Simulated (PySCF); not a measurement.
## Atomic calculation for Os³⁺

Os³⁺, configuration 1s2 2s2 2p6 3s2 3p6 3d10 4s2 4p6 4d10 4f14 5s2 5p6 5d5, multiplicity 6. Computed at this level: unrestricted HF, aug-cc-pVDZ-PP with ECP60, scalar-relativistic core potential (PySCF).

### The input
```python
from pyscf import gto, scf, dft, mp, cc
mol = gto.M(atom="Os 0 0 0", charge=3, spin=5, symmetry="D2h",
            basis="aug-cc-pVDZ-PP",
            ecp="aug-cc-pVDZ-PP")
mf = scf.UHF(mol)
mf.irrep_nelec = {'Ag': (3, 1), 'B1g': (1, 0), 'B2g': (1, 0), 'B3g': (1, 0), 'B1u': (1, 1), 'B2u': (1, 1), 'B3u': (1, 1)}
mf.kernel()
```

The script is an equivalent of what the driver set up; the driver started from orbitals of its own, so the log can be shorter than this script's would be, and it computed the properties (radii, ⟨L²⟩, response) afterwards. It held the occupations shell by shell, which the script's counts by irreducible representation don't always enforce.

### The program's output (extracts)
```
damping factor = 0
level_shift factor = 0
DIIS = <class 'pyscf.scf.diis.CDIIS'>
diis_start_cycle = 1
diis_space = 10
diis_damp = 0
SCF conv_tol = 1e-09
SCF conv_tol_grad = None
number electrons alpha = 9  beta = 4
cycle= 1 E= -88.3234691211904  delta_E= -9.04e-11  |g|= 2.93e-06  |ddm|= 9.16e-06
converged SCF energy = -88.3234691211904  <S^2> = 8.7515629  2S+1 = 6.000521
```

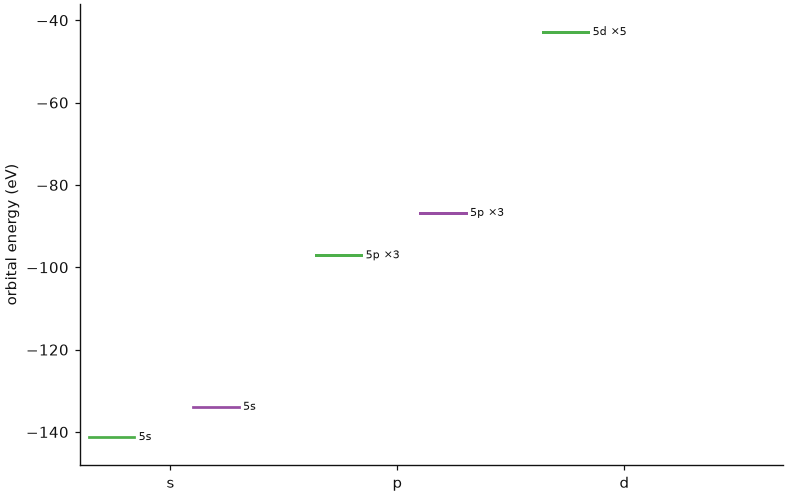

Orbital energies of the mean field, from the top down to −141.2 eV, by angular momentum, α spin at the left of each column and β at the right; ×n counts the orbitals under one label. The highest filled orbital is 5d α at −42.8 eV, the lowest empty one s α at −25.2 eV.

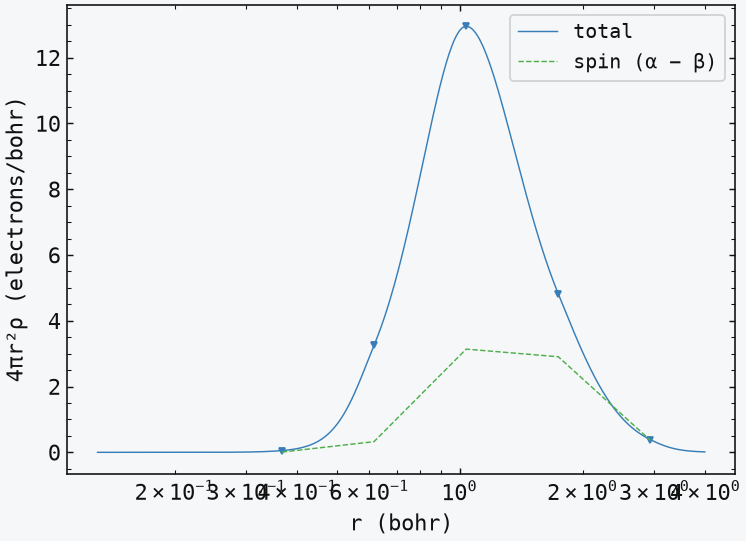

Spherically averaged radial density 4πr²ρ of the mean field (valence electrons alone, under a core potential) and its spin part; markers are the stored points, which are sparse, and the line is a monotone interpolation between them. The largest stored value is 13.0 electrons/bohr at r = 1.0 bohr. Root-mean-square radii of the shells: 5s 1.09, 5p 1.25, 5d 1.71 bohr.

### Results in brief

| quantity | value |
| --- | --- |
| outcome | converged |
| total energy (valence electrons, under a core potential) | −88.323469 hartree |
| ⟨S²⟩ | 8.752 |
| static polarisability | 6.60 bohr³ |
| C₆ of the like pair | 35.6 hartree bohr⁶ |
| SCF iterations | 1 |
| hardware | 1 CPU thread, shared host |
| CPU time | 0.87 s (integrals apart) |
